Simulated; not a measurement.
**Run report: CH$_{3}$Cl$_{2}$Si (charge +1), single-point calculation**

System: CH$_{3}$Cl$_{2}$Si, charge +1.
Method: MP2/def2-SVP, RHF.

The geometry was optimised with B3LYP/def2-SVP.

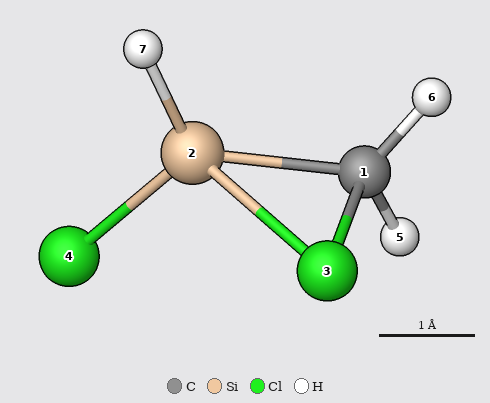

**Figure 1.** The input geometry (ball-and-stick view, seen at a tilt; atoms are numbered from 1 in the order of the input). Bond lengths as drawn: Cl–Si 2.00 to 2.28 Å, C–Cl 1.91 Å, C–H 1.10 Å, C–Si 1.84 Å and H–Si 1.47 Å.

**Input file**
```yaml
crystal:
  periodic: [false, false, false]
  atoms:
    - {symbol: C, position_ang: [-0.451619, 0.842540, -0.041032]}
    - {symbol: Si, position_ang: [0.316440, -0.786397, 0.349702]}
    - {symbol: Cl, position_ang: [0.922847, 0.604512, -1.348521]}
    - {symbol: Cl, position_ang: [-0.556511, -2.473420, -0.262068]}
    - {symbol: H, position_ang: [-1.411907, 0.892020, -0.569845]}
    - {symbol: H, position_ang: [-0.204437, 1.738198, 0.543317]}
    - {symbol: H, position_ang: [1.446587, -0.885452, 1.282547]}
basis:
  gaussian:
    orbitals: def2-SVP
total_charge: 1
magnetization:
  spin_polarized: false
correlation:
  method: mp2
  frozen_orbitals: {C: 1, Cl: 5, H: 0, Si: 5}
```

Hardware: 1 thread of Intel Xeon @ 2.90GHz (Ice Lake), 32 GiB of memory available, shared host.

Run as:
```bash
dft run run.yaml --threads 1 --pin off --max-ram 3480MiB --events-out events.jsonl --progress --plain --runs-dir runs
```

**The program's output**
```
Functional definition: HF
  name "HF"
  exchange = exact_x
  correlation = 0
786 factors; integrals over basis functions are off by at most 1.1e-3 eV
mean field evaluation 1: about -33927.9555 eV, gradient 2.2e1 eV
mean field evaluation 2: about -33927.9588 eV, gradient 2.2e1 eV
mean field evaluation 4: about -33929.4964 eV, gradient 2.0e0 eV
mean field evaluation 8: about -33929.5132 eV, gradient 8.4e-5 eV
mean field -33929.51317699 eV, -1246.8866110043 hartree, gradient 2.0e-6 eV, S^2 0.000000; 0 other end points of the search recorded, 0 dependent functions left out
16 core orbitals not correlated: weight in the atoms' cores, before any rotation towards them, 1.000 or more for the frozen orbitals, at most 0.000 for the correlated occupied ones
reference -33929.51317699 eV, -1246.8866110043 hartree; 12, 12 occupied and 55, 55 virtual orbitals, 786 factors
second order -13.28458180 eV of doubles, -0.00000000 eV of singles
Total energy: -33942.79775879 eV, -1247.3748103810 hartree
```

**Results in brief**

- outcome: converged
- total energy: −1247.374810 hartree
- SCF energy: −1246.886611 hartree
- MP2 energy: −1247.374810 hartree
- correlation energy: −0.488199 hartree
- basis functions: 83
- SCF solution under orbital rotations: stable
- wall time: 1 s
- peak memory: 0.15 GiB
